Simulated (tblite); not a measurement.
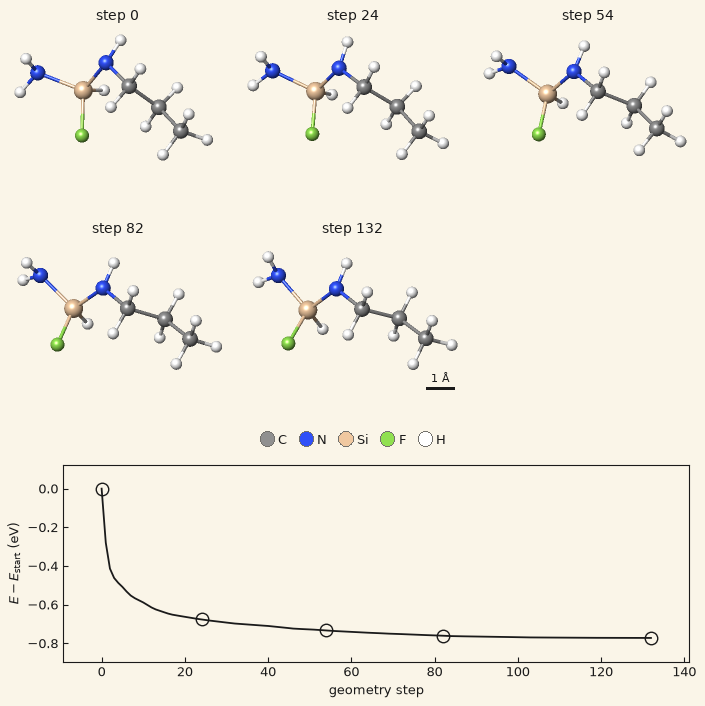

Frames of a relaxation of C3H11FN2Si, marked on the history of the run. The picture is a ball-and-stick view, seen at a tilt.

All numbers below come from GFN2-xTB geometry optimisation, gas phase (tblite 0.8.0). 

Question: Describe the path.

Answer: The largest moves after the best rigid fit, 1.10 Å, are those of F and H atoms. By element the largest moves are F 1.10 Å, H 1.10 Å, N 0.50 Å, Si 0.44 Å, C 0.41 Å. Near-neighbour distances that change, for instance: F–Si 1.697 → 1.620 Å, N–Si 1.787 → 1.711 Å, H–N 1.053 → 1.009 Å, C–H 1.125 → 1.088 Å. Bond angles that change, for instance: C–N–Si 108.9° → 123.4°, N–Si–H 111.3° → 121.7°, Si–N–H 112.6° → 119.1°. Among other motions, groups turn about N–Si by about 35°, N–Si by about 20°. After 132 geometry steps the energy has fallen by 0.772 eV. Cost: 1.5 s on 1 thread of Arm Neoverse N1 (shared host). From step 0 to 24: an H atom moves most (0.35 Å), energy −0.676 eV. From step 24 to 54: an H atom moves most (0.47 Å), energy −0.057 eV. From step 54 to 82: the F atom moves most (0.44 Å), energy −0.027 eV. From step 82 to 132: an H atom moves most (0.36 Å), energy −0.012 eV.

```json
{"step": "0", "E − E(0), eV": "0.0000"}
{"step": "1", "E − E(0), eV": "-0.2798"}
{"step": "2", "E − E(0), eV": "-0.4135"}
{"step": "3", "E − E(0), eV": "-0.4618"}
{"step": "4", "E − E(0), eV": "-0.4873"}
{"step": "5", "E − E(0), eV": "-0.5081"}
{"step": "6", "E − E(0), eV": "-0.5322"}
{"step": "7", "E − E(0), eV": "-0.5529"}
{"step": "8", "E − E(0), eV": "-0.5668"}
{"step": "9", "E − E(0), eV": "-0.5774"}
{"step": "10", "E − E(0), eV": "-0.5885"}
{"step": "16", "E − E(0), eV": "-0.6462"}
{"step": "23", "E − E(0), eV": "-0.6733"}
{"step": "29", "E − E(0), eV": "-0.6897"}
{"step": "36", "E − E(0), eV": "-0.7041"}
{"step": "42", "E − E(0), eV": "-0.7144"}
{"step": "49", "E − E(0), eV": "-0.7268"}
{"step": "55", "E − E(0), eV": "-0.7348"}
{"step": "61", "E − E(0), eV": "-0.7418"}
{"step": "68", "E − E(0), eV": "-0.7489"}
{"step": "74", "E − E(0), eV": "-0.7542"}
{"step": "81", "E − E(0), eV": "-0.7594"}
{"step": "87", "E − E(0), eV": "-0.7636"}
{"step": "93", "E − E(0), eV": "-0.7651"}
{"step": "100", "E − E(0), eV": "-0.7682"}
{"step": "106", "E − E(0), eV": "-0.7698"}
{"step": "113", "E − E(0), eV": "-0.7708"}
{"step": "119", "E − E(0), eV": "-0.7713"}
{"step": "126", "E − E(0), eV": "-0.7717"}
{"step": "132", "E − E(0), eV": "-0.7720"}
```
